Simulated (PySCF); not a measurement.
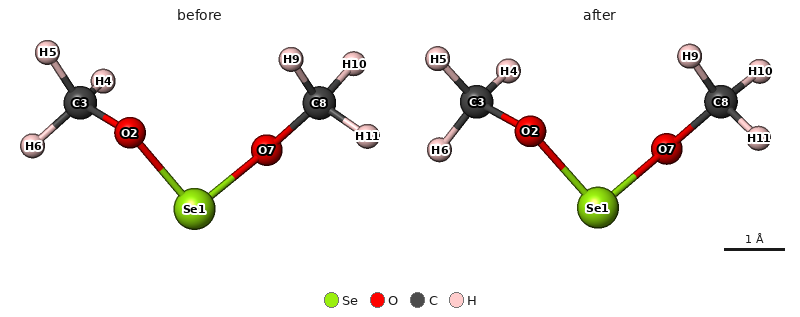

The structure of C2H6O2Se before (left) and after (right) a relaxation, at one scale.

A ball-and-stick model, seen face on.

The start comes from GFN2-xTB. Its atoms were then displaced at random by about 0.03 Å.

Theory: PBE0-D3(BJ)/def2-SVP geometry optimisation, gas phase (PySCF 2.14.0, density-fitted response routines). 

> Describe what moved and what it gained.

Over 8 geometry steps the energy falls by 34.0 kJ/mol. The largest moves after the best rigid fit, 0.21 Å, are those of H4 and H5. By element the largest moves are H 0.21 Å, Se 0.08 Å, C 0.07 Å, O 0.05 Å. Some distances before and after: C3–H4 1.025 → 1.103 Å, C8–H10 1.155 → 1.101 Å, O2–C3 1.369 → 1.412 Å, Se1–O2 1.765 → 1.791 Å. Bond angles that change, for instance: O2–C3–H4 120.5° → 111.5°, H10–C8–H11 103.8° → 109.0°, O7–C8–H9 116.0° → 111.5°.

Time and hardware: the PBE0-D3(BJ)/def2-SVP geometry optimisation behind this (11 atoms in its input) took 47 s of wall time on one thread of Arm Neoverse V1, with a peak memory of 0.45 GiB. The host was shared, so the time is rough.
